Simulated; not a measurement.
System: TiSi₃O₈, space group Cmmm (No. 65) (cell built by us, not taken from a database).

Starting cell:
```xyz
12
Lattice="3.0126 -3.0605 0.0000 3.0126 3.0605 0.0000 0.0000 0.0000 5.5106" Properties=species:S:1:pos:R:3 pbc="T T T"
Si    3.0126    0.0000    1.3476
Si    0.0000    0.0000    0.0000
O     1.2092    0.0000    1.2830
O     4.8160    0.0000    1.2830
O     3.0126   -1.1918    0.0000
O     3.0126    1.1918    0.0000
Si    3.0126    0.0000    4.1630
Ti    0.0000    0.0000    2.7553
O     1.2092    0.0000    4.2276
O     4.8160    0.0000    4.2276
O     3.0126   -1.1145    2.7553
O     3.0126    1.1145    2.7553
```

Computed with an electronic-structure code: Born effective charges by linear response at the zone centre, in units of the proton charge, Cartesian axes of the given cell; DFT, PBEsol, plane waves, PAW. Level: PBEsol, no spin polarisation.

- periodic directions: 3
- potentials: PAW
- wave cutoff: 420 eV
- k mesh: 4×4×4

Predict the mean Born effective charge of each atom. The cases: Si 1; Si 2; O 1; O 2; O 3; O 4; Si 3; Ti; O 5; O 6; O 7; O 8.

The largest in size is that of Ti, 5.46 e, and the charges add up to 0.00 e. Si 2 is the most anisotropic: its diagonal components run from 2.62 to 5.15 e.

```
atom  mean Born effective charge (e)  Born charge xx (e)  Born charge zz (e)
Si 1                            4.36               4.950               4.146
Si 2                            3.96               2.622               5.147
 O 1                           -2.30              -2.928              -2.700
 O 2                           -2.30              -2.928              -2.700
 O 3                           -2.19              -1.437              -2.508
 O 4                           -2.19              -1.437              -2.508
Si 3                            4.36               4.950               4.146
  Ti                            5.46               4.774               6.068
 O 5                           -2.30              -2.928              -2.700
 O 6                           -2.30              -2.928              -2.700
 O 7                           -2.30              -1.355              -1.846
 O 8                           -2.30              -1.355              -1.846
```

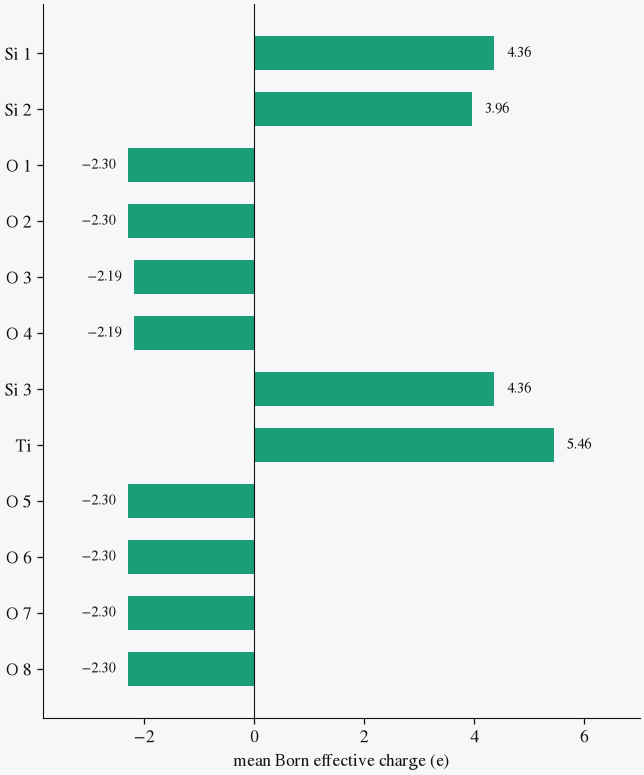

Limits of the calculation: empty bands loosely converged; reference bands not vouched for.

Time and hardware: the PBEsol phonon run behind this took 21 s (wall time) on one NVIDIA H100 GPU, with 2 threads of AMD EPYC 7R13 (Zen 3). The host was shared, so the time is rough. The program was a development build.
